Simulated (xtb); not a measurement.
**C3H8NO+ (SMILES [NH3+]C1CCO1) at GFN0-xTB**

What is the energy change on altering one bond length of C3H8NO+ at GFN0-xTB? 

The results are computed with xtb 6.7.1.

4 further runs of the same task are left out: 4 set aside as unsound or not needed.

### 1 The structure to begin with

C3H8NO+ has 13 atoms, charge +1, and is taken as a singlet. As SMILES, `[NH3+]C1CCO1`. The shape is that of a GFN2-xTB optimisation.

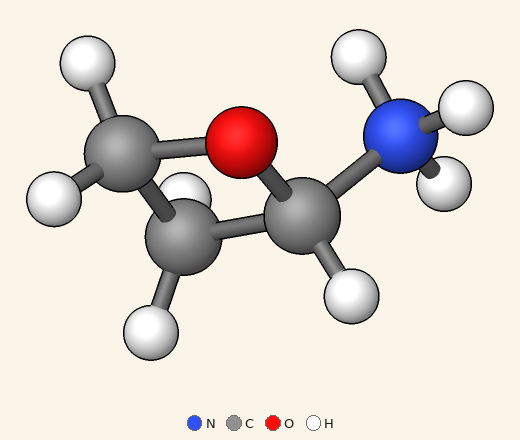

Viewed from a chosen angle; nitrogen blue, carbon grey, oxygen red, hydrogen white.

### 2 Energy and gradient at GFN0-xTB

Input file input.xyz:

```xyz
13

N     -1.64525     0.06379     0.03007
C     -0.23585     0.66176    -0.05740
C      0.77982    -0.22960    -0.76404
C      1.40761    -0.35704     0.63463
O      0.38421     0.51548     1.16995
H     -2.18972     0.60365     0.71816
H     -2.12754     0.07712    -0.87738
H     -1.57990    -0.90429     0.37691
H     -0.35910     1.69893    -0.38785
H      1.39623     0.27977    -1.49839
H      0.39079    -1.14908    -1.19244
H      1.38232    -1.34354     1.09798
H      2.39637     0.08305     0.74981
```

Started as:

```
$ xtb -c 1 --grad --gfn 0 -- input.xyz > out.txt 2> xtb.err
```

What it wrote:

```text
* xtb version 6.7.1
[...]
          :  # basis functions                  36          :
[...]
          :  # electrons                        30          :
[...]
 Zeroth order Hamiltonian       ...        0 min,  0.000 sec ( 11.186%)
[...]
         ::                     SUMMARY                     ::
         :::::::::::::::::::::::::::::::::::::::::::::::::::::
         :: total energy             -15.238176232629 Eh    ::
         :: gradient norm              0.056379875135 Eh/a0 ::
         :: HOMO-LUMO gap              5.759600390438 eV    ::
         ::.................................................::
         :: H0 energy                -16.676094094086 Eh    ::
         :: repulsion energy           0.192429037871 Eh    ::
         :: electrostat energy         1.284892299552 Eh    ::
         :: -> Gsolv                   0.000000000000 Eh    ::
         ::    -> Gsasa                0.000000000000 Eh    ::
         ::    -> Gshift               0.000000000000 Eh    ::
         :: dispersion energy         -0.002625190838 Eh    ::
         :: short-range corr.         -0.036778285129 Eh    ::
         :: add. restraining           0.000000000000 Eh    ::
         :: total charge               1.000000000000 e     ::
         :::::::::::::::::::::::::::::::::::::::::::::::::::::
[...]
        15        2.0000           -0.4124343             -11.2229 (HOMO)
        16                         -0.2007729              -5.4633 (LUMO)
[...]
     #   Z          covCN         q      C6AA      α(0)
     1   7 N        3.477    -1.307    69.296    12.465
     2   6 C        4.031     0.511    15.288     5.624
     3   6 C        3.850    -0.329    30.585     7.963
     4   6 C        4.049     0.091    21.302     6.638
     5   8 O        1.749    -0.247    17.928     5.729
     6   1 H        0.859     0.478     0.361     0.941
     7   1 H        0.859     0.459     0.386     0.973
     8   1 H        0.859     0.454     0.393     0.982
     9   1 H        0.924     0.112     1.681     2.028
    10   1 H        0.925     0.217     1.016     1.576
    11   1 H        0.925     0.225     0.979     1.548
    12   1 H        0.925     0.165     1.294     1.779
    13   1 H        0.925     0.170     1.265     1.759
[...]
          | TOTAL ENERGY              -15.238176232629 Eh   |
          | GRADIENT NORM               0.056379875135 Eh/α |
          | HOMO-LUMO GAP               5.759600390438 eV   |
           -------------------------------------------------
[...]
```

Standard error:

```text
normal termination of xtb
```

Wall time 0.043 s (1 thread of Intel Xeon Platinum 8259CL at 2.50GHz (Skylake/Cascade Lake), shared host).

### 3 The distorted shape at the same level

Input file mol.xyz:

```xyz
13

N     -2.77277    -0.41458     0.10005
C     -0.23585     0.66176    -0.05740
C      0.77982    -0.22960    -0.76404
C      1.40761    -0.35704     0.63463
O      0.38421     0.51548     1.16995
H     -3.31724     0.12528     0.78814
H     -3.25506    -0.40126    -0.80740
H     -2.70742    -1.38266     0.44689
H     -0.35910     1.69893    -0.38785
H      1.39623     0.27977    -1.49839
H      0.39079    -1.14908    -1.19244
H      1.38232    -1.34354     1.09798
H      2.39637     0.08305     0.74981
```

Started as:

```
$ xtb mol.xyz --chrg 1 --grad --gfn 0 > out.txt 2> xtb.err
```

What it wrote:

```text
* xtb version 6.7.1
[...]
          :  # basis functions                  36          :
[...]
          :  # electrons                        30          :
[...]
 Zeroth order Hamiltonian       ...        0 min,  0.000 sec ( 11.851%)
[...]
         ::                     SUMMARY                     ::
         :::::::::::::::::::::::::::::::::::::::::::::::::::::
         :: total energy             -15.168208750393 Eh    ::
         :: gradient norm              0.134704077914 Eh/a0 ::
         :: HOMO-LUMO gap              2.584657558414 eV    ::
         ::.................................................::
         :: H0 energy                -16.588086896273 Eh    ::
         :: repulsion energy           0.186678704676 Eh    ::
         :: electrostat energy         1.260911981455 Eh    ::
         :: -> Gsolv                   0.000000000000 Eh    ::
         ::    -> Gsasa                0.000000000000 Eh    ::
         ::    -> Gshift               0.000000000000 Eh    ::
         :: dispersion energy         -0.002407395431 Eh    ::
         :: short-range corr.         -0.025305144820 Eh    ::
         :: add. restraining           0.000000000000 Eh    ::
         :: total charge               1.000000000000 e     ::
         :::::::::::::::::::::::::::::::::::::::::::::::::::::
[...]
        15        2.0000           -0.4383756             -11.9288 (HOMO)
        16                         -0.3433911              -9.3441 (LUMO)
[...]
     #   Z          covCN         q      C6AA      α(0)
     1   7 N        2.577    -1.353    73.077    12.797
     2   6 C        3.131     0.268    23.538     7.920
     3   6 C        3.850    -0.273    29.106     7.768
     4   6 C        4.049     0.094    21.254     6.631
     5   8 O        1.749    -0.205    17.255     5.621
     6   1 H        0.859     0.530     0.301     0.859
     7   1 H        0.859     0.525     0.306     0.867
     8   1 H        0.859     0.516     0.316     0.881
     9   1 H        0.924     0.150     1.392     1.845
    10   1 H        0.925     0.207     1.064     1.613
    11   1 H        0.925     0.218     1.011     1.573
    12   1 H        0.925     0.161     1.319     1.796
    13   1 H        0.925     0.162     1.315     1.794
[...]
          | TOTAL ENERGY              -15.168208750393 Eh   |
          | GRADIENT NORM               0.134704077914 Eh/α |
          | HOMO-LUMO GAP               2.584657558414 eV   |
           -------------------------------------------------
[...]
```

Standard error:

```text
normal termination of xtb
```

It took 0.043 s on 1 thread of Intel Xeon Platinum 8259CL at 2.50GHz (Skylake/Cascade Lake), shared host.

### 4 Results

At GFN0-xTB:

| quantity | value |
| --- | --- |
| first shape: total energy | -15.23818 Eh |
| first shape: HOMO energy | -11.22 eV |
| first shape: LUMO energy | -5.46 eV |
| first shape: HOMO–LUMO gap | 5.76 eV |
| first shape: dispersion energy | -6.89 kJ/mol |
| first shape: largest force on an atom | 1.727 eV/Å |
| first shape: mean polarisability (D4 model) | 50.0 bohr³ |
| distorted shape: total energy | -15.16821 Eh |
| distorted shape: HOMO energy | -11.93 eV |
| distorted shape: LUMO energy | -9.34 eV |
| distorted shape: HOMO–LUMO gap | 2.58 eV |
| distorted shape: dispersion energy | -6.32 kJ/mol |
| distorted shape: largest force on an atom | 5.516 eV/Å |
| distorted shape: mean polarisability (D4 model) | 52.0 bohr³ |
| energy change with the N1–C2 bond stretched from 1.534 to 2.760 Å | 1.904 eV |

In words: With the N1–C2 bond stretched from 1.534 to 2.760 Å the energy rises by 1.90 eV (44 kcal/mol). The first shape isn't relaxed at this level, so the change isn't measured from a minimum. The largest force (first shape) is 1.73 eV/Å: the shape isn't a stationary point for this species at this level.
